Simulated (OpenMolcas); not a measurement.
# One shape, several levels: SiHClO (SMILES O[Si]Cl)

Wanted: a comparison of 6 runs (HF/STO-3G, HF/6-31G, B3LYP/6-31G*, MP2/cc-pVTZ-DK, CISD/ANO-XS-VDZP, CCSD/3-21G) of SiHClO. 

The results are computed with OpenMolcas 26.06.

7 further runs of the same task are left out: 7 set aside as unsound or not needed.

### Step 1. Starting point

SiHClO: 4 atoms, total charge 0, spin state singlet. SMILES: `O[Si]Cl`. Geometry: relaxed at PBE0-D4/def2-TZVP.

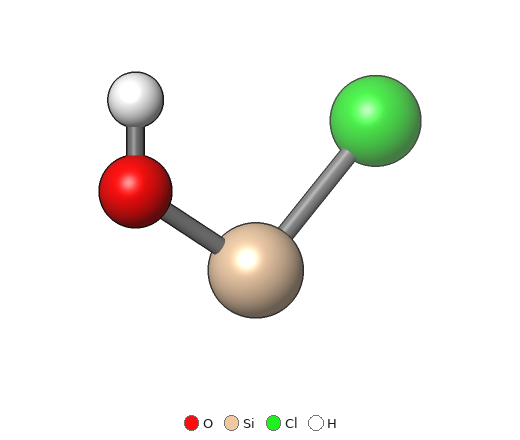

Viewed from a chosen angle; oxygen red, silicon light orange, chlorine green, hydrogen white.

### Step 2. Energy and forces at HF/STO-3G (run 1)

Contents of job.input:

```
>>> EXPORT MOLCAS_PRINT=2

&GATEWAY
 BasLib = $CurrDir
 Coord
 4
 angstrom
 O       -0.911800       0.450200      -0.308700
 Si      -0.434200      -0.789700       0.647000
 Cl       1.662300      -0.701000       0.421400
 H       -0.260800       0.980400      -0.780000
 Basis = STO-3G
 Group = NoSym

&SEWARD

&SCF
 Thresholds = 1e-10 1e-07 1e-07 1e-05
 PrOrbitals = 0

&ALASKA
```

The basis set STO-3G is read from a file made from the Basis Set Exchange's data (not shown).

The run is started by

```sh
export MOLCAS_MEM=1860
pymolcas job.input > job.log
```

Output:

```text
--- Start Module: gateway ---
[...]
--- Stop Module: gateway /rc=_RC_ALL_IS_WELL_ ---
[...]
      Basis functions           24
[...]
--- Start Module: scf ---
[...]
       Convergence after  13 Iterations
[...]
::    Total SCF energy                               -814.6564368787
[...]
      Total spin, S                                     0.0000000000
[...]
      Total electronic charge=   40.000000
      Total            charge=   -0.000000
[...]
      Dipole Moment (debye):
      Origin of the operator (angstrom)=    0.3894   -0.4805    0.3391
                   X= -2.2013E+00               Y=  4.2930E-01               Z= -1.7982E-01           Total=  2.2500E+00
      Quadrupole Moment (debye*angstrom):
[...]
--- Stop Module: scf /rc=_RC_ALL_IS_WELL_ ---
--- Start Module: alaska ---
[...]
 *              Molecular gradients               *
 **************************************************
  Irreducible representation: a
 ------------------------------------------------------------------------------------------
                              X                       Y                       Z
 ------------------------------------------------------------------------------------------
  O1                9.14793514913192E-03    2.10514319508750E-02   -1.75000151842921E-02
  SI2               2.11893840382373E-02   -3.71842872586647E-03    1.41556430993894E-03
  CL3              -1.07362884353002E-02   -5.84777692102545E-03    5.46151694610592E-03
  H4               -1.96010307520385E-02   -1.14852263039502E-02    1.06229339282486E-02
 ------------------------------------------------------------------------------------------
--- Stop Module: alaska /rc=_RC_ALL_IS_WELL_ ---
[...]
```

Run time: 2.1 s. Hardware: 1 thread of Arm Neoverse V1, shared host; peak memory 0.37 GiB.

### Step 3. Energy and gradient at HF/6-31G (run 2)

Contents of job.inp:

```
&GATEWAY
  BASLIB = $CurrDir
  COORD
  4
  angstrom
  O       -0.911800       0.450200      -0.308700
  Si      -0.434200      -0.789700       0.647000
  Cl       1.662300      -0.701000       0.421400
  H       -0.260800       0.980400      -0.780000
  BASIS = 6-31G
  GROUP = NoSym

&SEWARD

&SCF
  THRESHOLDS = 1e-10 1e-07 1e-07 1e-05
  PRORBITALS = 1 2

&ALASKA
```

The basis set 6-31G is read from a file made from the Basis Set Exchange's data (not shown).

The run is started by

```sh
export MOLCAS_MEM=1860
pymolcas job.inp > job.log
```

Output:

```text
--- Start Module: gateway ---
[...]
--- Stop Module: gateway /rc=_RC_ALL_IS_WELL_ ---
[...]
      Basis functions           37
[...]
--- Start Module: scf ---
[...]
       Convergence after  12 Iterations
[...]
::    Total SCF energy                               -823.8132924110
[...]
      Total spin, S                                     0.0000000000
[...]
      Total electronic charge=   40.000000
      Total            charge=   -0.000000
[...]
      Dipole Moment (debye):
      Origin of the operator (angstrom)=    0.3894   -0.4805    0.3391
                   X= -9.1085E-01               Y=  5.2808E-01               Z= -3.5362E-01           Total=  1.1107E+00
      Quadrupole Moment (debye*angstrom):
[...]
--- Stop Module: scf /rc=_RC_ALL_IS_WELL_ ---
--- Start Module: alaska ---
[...]
 *              Molecular gradients               *
 **************************************************
  Irreducible representation: a
 ------------------------------------------------------------------------------------------
                              X                       Y                       Z
 ------------------------------------------------------------------------------------------
  O1               -1.90298405202114E-02   -3.38722459594454E-02    2.84482393110350E-02
  SI2               4.40001142979440E-02    4.37708815936659E-02   -3.82164328563288E-02
  CL3              -4.39953697861668E-02   -4.30665118254425E-03    6.68526401991815E-03
  H4                1.90250960084399E-02   -5.59198445168896E-03    3.08292952535716E-03
 ------------------------------------------------------------------------------------------
--- Stop Module: alaska /rc=_RC_ALL_IS_WELL_ ---
[...]
```

Run time: 2.7 s. Hardware: 1 thread of Arm Neoverse V1, shared host; peak memory 0.37 GiB.

Run 3 isn't shown in full; the table further down has it.

### Step 4. A single-point energy at MP2/cc-pVTZ-DK (DKH2) (run 4)

Contents of calc.inp:

```
* ClHOSi MP2
>>> EXPORT MOLCAS_PRINT=2

&GATEWAY
  COORD
  4
  angstrom
  O       -0.911800       0.450200      -0.308700
  Si      -0.434200      -0.789700       0.647000
  Cl       1.662300      -0.701000       0.421400
  H       -0.260800       0.980400      -0.780000
  BASIS
  cc-pVTZ-DK
  GROUP
  NoSym

&SEWARD
  RELATIVISTIC
  R02E00

&SCF
  PRORBITALS
  1 2

&MBPT2
  FROZEN
  11
```

The run is started by

```sh
export MOLCAS_MEM=1860
pymolcas calc.inp > calc.log
```

Output:

```text
--- Start Module: gateway ---
[...]
--- Stop Module: gateway /rc=_RC_ALL_IS_WELL_ ---
[...]
      Basis functions          112
[...]
--- Start Module: scf ---
[...]
       Convergence after  11 Iterations
[...]
::    Total SCF energy                               -826.0788587857
[...]
      Total spin, S                                     0.0000000000
[...]
      Total electronic charge=   40.000000
      Total            charge=   -0.000000
[...]
      Dipole Moment (debye):
      Origin of the operator (angstrom)=    0.3894   -0.4805    0.3391
                   X= -3.1031E-01               Y=  7.3648E-01               Z= -5.6481E-01           Total=  9.7863E-01
      Quadrupole Moment (debye*angstrom):
[...]
--- Stop Module: scf /rc=_RC_ALL_IS_WELL_ ---
[...]
--- Start Module: mbpt2 ---
[...]
WARNING!
Default frozen orbitals as non valence orbitals is overwritten by user input.
Default values:   8
[...]
       Reference weight ( Cref**2 )         =        0.85183
::    Total MBPT2 energy                             -826.6068826911
[...]
      Total MBPT2 calculations                           0.53      0.63
--- Stop Module: mbpt2 /rc=_RC_ALL_IS_WELL_ ---
[...]
```

It took 13 s on 1 thread of Arm Neoverse V1, shared host; peak memory 0.67 GiB.

Run 5 isn't shown in full; the table further down has it.

### Step 5. A single-point energy at CCSD/3-21G (run 6)

Contents of test.inp:

```
&GATEWAY
BASLIB
$CurrDir
COORD
4
angstrom
O       -0.911800       0.450200      -0.308700
Si      -0.434200      -0.789700       0.647000
Cl       1.662300      -0.701000       0.421400
H       -0.260800       0.980400      -0.780000
BASIS
3-21G
GROUP
NoSym
&SEWARD
&SCF
THRESHOLDS
1e-10 1e-07 1e-07 1e-05
PRORBITALS
1 2
&RASSCF
FILEORB
$Project.ScfOrb
SPIN
1
NACTEL
0 0 0
INACTIVE
20
RAS2
0
OUTORBITALS
Canonical
ORBLISTING
Nothing
&MOTRA
JOBIPH
FROZEN
11
&CCSDT
CCSD
ITERATIONS
80
ACCURACY
1e-08
EXTRAPOLATION
5 4
```

The basis set 3-21G is read from a file made from the Basis Set Exchange's data (not shown).

The run is started by

```sh
export MOLCAS_MEM=1860
pymolcas test.inp > test.log
```

Output:

```text
--- Start Module: gateway ---
[...]
--- Stop Module: gateway /rc=_RC_ALL_IS_WELL_ ---
[...]
      Basis functions           37
[...]
       Convergence after  12 Iterations
[...]
::    Total SCF energy                               -819.7925542643
[...]
      Total spin, S                                     0.0000000000
[...]
      Number of active orbitals                  0
[...]
      Spin quantum number                      0.0
[...]
      Active orbitals                            0
[...]
      Number of CSFs                             1
[...]
      Number of root(s) required                 1
[...]
      Convergence after  4 iterations
[...]
      Natural orbitals and occupation numbers for root  1
      ************************************************************************************************************************
      *                                                    Final results                                                     *
      ************************************************************************************************************************
[...]
::    RASSCF root number  1 Total energy:   -819.79255426
[...]
      Total electronic charge=   40.000000
      Total            charge=   -0.000000
[...]
      Dipole Moment (debye):
      Origin of the operator (angstrom)=    0.3894   -0.4805    0.3391
                   X= -1.2868E+00               Y=  8.6278E-01               Z= -5.9338E-01           Total=  1.6591E+00
      Quadrupole Moment (debye*angstrom):
[...]
--- Start Module: motra ---
[...]
--- Stop Module: motra /rc=_RC_ALL_IS_WELL_ ---
--- Start Module: ccsdt ---
[...]
      Convergence after                    16  Iterations
      Total energy (diff) :    -820.01397282      -0.00000001
[...]
--- Stop Module: ccsdt /rc=_RC_ALL_IS_WELL_ ---
[...]
```

It took 3 s on 1 thread of Arm Neoverse V1, shared host; peak memory 0.37 GiB.

### Step 6. The series

| run | level | integration grid | task | energy (Eh) | dipole moment (D) of the reference | HOMO energy (eV) | LUMO energy (eV) | wall time |
| --- | --- | --- | --- | --- | --- | --- | --- | --- |
| 1 | HF/STO-3G | – | gradient | -814.656437 | 2.25 | -7.74 | 5.61 | 2.1 s |
| 2 | HF/6-31G | – | gradient | -823.813292 | 1.11 | -10.47 | 0.62 | 2.7 s |
| 3 | B3LYP/6-31G* (spherical functions) | UltraFine | gradient | -825.566765 | 1.24 | -7.40 | -2.12 | 10 s |
| 4 | MP2/cc-pVTZ-DK (DKH2) | – | energy | -826.606883 | 0.98 | -10.11 | 1.21 | 13 s |
| 5 | CISD/ANO-XS-VDZP (DKH2) | – | energy | -826.342758 | 0.99 | -10.04 | 1.38 | 3.9 s |
| 6 | CCSD/3-21G | – | energy | -820.013973 | 1.66 | -10.32 | 0.89 | 3 s |

### Step 7. Summary of results

| quantity | value |
| --- | --- |
| run 6: total energy | -820.01397 Eh |
| run 6: dipole moment (mean-field density) | 1.66 D |
| run 6: HOMO energy (Hartree–Fock orbitals) | -10.32 eV |
| run 6: LUMO energy (Hartree–Fock orbitals) | 0.89 eV |
| run 6: HOMO–LUMO gap (Hartree–Fock orbitals) | 11.21 eV |
| run 6: correlation energy (11 core orbitals frozen) | -221.4 mEh |

In words: Over runs 1, 2, 3 the dipole moment (its size) runs from 1.11 D (HF/6-31G) to 2.25 D (HF/STO-3G). Over runs 1, 2, 3 the HOMO–LUMO gap runs from 5.28 eV (B3LYP/6-31G*) to 13.35 eV (HF/STO-3G). The two ends differ in method and basis. Some runs of one species differ in core potentials or relativity; totals across that change don't compare. In run 1 the basis is minimal, so the values are rough. All runs together took 35 s, the longest 13 s.
